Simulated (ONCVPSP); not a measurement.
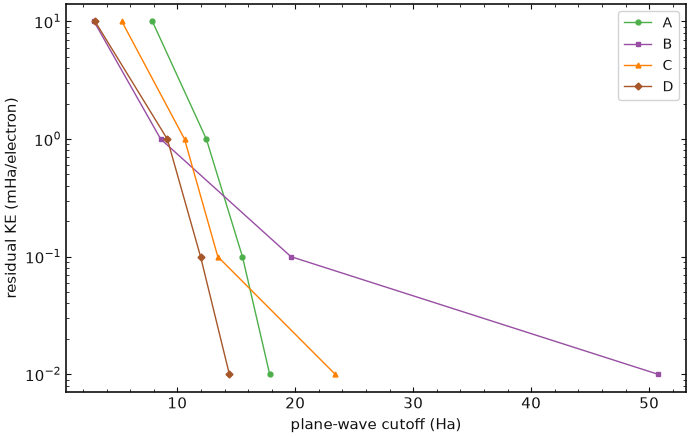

The residual kinetic energy of the 7s wave for 4 variants of one potential.

Base settings:

ONCVPSP 4.0.1 input (lines: element, Z, core and valence counts, functional; n l f; lmax; l rc ep ncon nbas qcut; lloc lpopt rc5 dvloc0; l nproj debl; icmod fcfact rcfact), LDA (Perdew-Zunger), scalar-relativistic:

```
  Fm 100.00   13    5        3      upf
    1    0    2.00
    2    0    2.00
    2    1    6.00
    3    0    2.00
    3    1    6.00
    3    2   10.00
    4    0    2.00
    4    1    6.00
    4    2   10.00
    4    3   14.00
    5    0    2.00
    5    1    6.00
    5    2   10.00
    5    3   12.00
    6    0    2.00
    6    1    6.00
    7    0    1.00
    7    1    1.00
    3
    0    2.05    0.00    4    8    5.40
    1    2.65    0.00    3    6    6.50
    2    2.05    0.36    4    8    4.00
    3    1.10    0.00    4    8   18.40
    4    4    0.80    0.00
    0    2    3.20
    1    2    0.60
    2    2    0.40
    3    3    2.70
    3    3.00    1.50
```

In the d channel the program set the typed energies aside and used 0.050, 0.450 Ha.

**Match the curves to these variants:**
1. base
2. s: qcut 6.2; p: qcut 7.4; d: qcut 4.6; f: qcut 21
3. s: qcut 4.4
4. all radii scaled by 1.11 (s 2.28, p 2.94, d 2.28, f 1.22 bohr)

A = 2, B = 3, C = 1, D = 4.

**What did the other tests of these runs give?**

A: loose cutoff 85 Ha; bound ghosts flagged s, p; 1 of 4 tests not solved. B: loose cutoff 101 Ha; bound ghosts flagged s, p; 1 of 4 tests not solved. C: loose cutoff 101 Ha; bound ghosts flagged s, p; largest test error -11 meV. D: loose cutoff 78 Ha; bound ghosts flagged s, p; largest test error -14 meV. The loose cutoff is the first of the cutoffs at which the residual kinetic energy of the hardest occupied pseudo-wave falls to 1 and 0.1 mHa per electron.

Time and hardware: 4 timed runs behind this took 7.6 to 8 s of wall time each, on one thread (processor not recorded).
